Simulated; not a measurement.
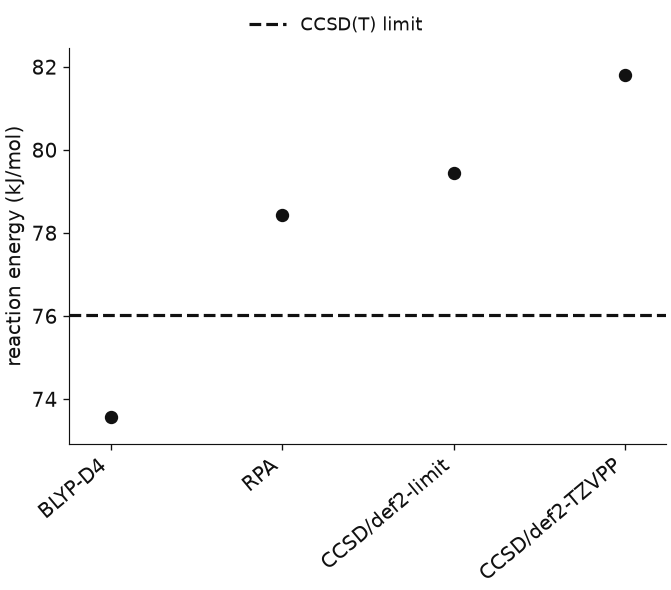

Electronic reaction energy of BSiH₅O₃ (OB(O)O[SiH3]) + H₂S (S) → BH₃SO₂ (OB(O)S) + SiH₄O (O[SiH3]) (SMILES in brackets) at several levels (functionals in def2-TZVPP unless a basis is named), isolated molecules at PBE0-D4 triple-zeta geometries, minima by their frequencies, no zero-point or thermal terms. The line is frozen-core CCSD(T) at the basis limit (MP2 extrapolated from triple and quadruple zeta, plus CCSD(T) less MP2 in a smaller set). RPA holds a correlation term that converges slowly with the basis, so part of the distance to the limit is basis error. The distance of CCSD/def2-TZVPP to the limit includes basis error.

**What do zero-point energy and temperature add?**

Zero-point change 5.9 kJ/mol; at 298.15 K and 1 bar the CCSD(T) limit plus thermal terms gives an enthalpy of reaction of 80.2 and a free energy of 77.3 kJ/mol (harmonic PBE0-D4 modes, ideal gas).

**What range do the values span, the line included?**

From 73.6 kJ/mol (BLYP-D4) to 81.8 kJ/mol (CCSD/def2-TZVPP).

Note: one conformer of each flexible molecule.
